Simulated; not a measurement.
# Layer-resolved density of states of W(111)

The density of states of W(111), projected onto the atoms of each layer (r²SCAN, 18 × 18 k-points in the plane). Symbols along the top name the layers, the dashed line is the Fermi level. The brightest or darkest 1 % of values share one colour.

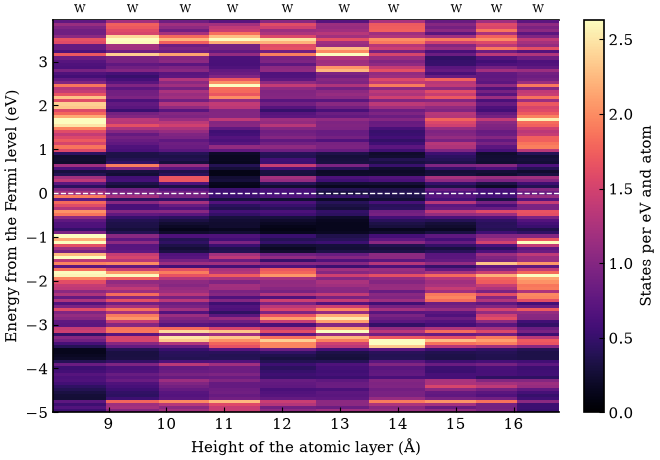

Within 1 eV of the Fermi level the lowest layer holds 1.06 states per eV and atom, the topmost 0.76 and the middle one 0.35. Near the lower face the layers keep the bulk's spacing, near the upper one they are relaxed. Spin–orbit coupling is left out.

Unless a measurement is named, the values are calculated.

Measured cost: 77 s on 4 threads of Intel Xeon Platinum 8488C (Sapphire Rapids), shared host (SCF and DOS, r2SCAN, W, 10 atoms, k-mesh 18×18×1, cutoff 500 eV).
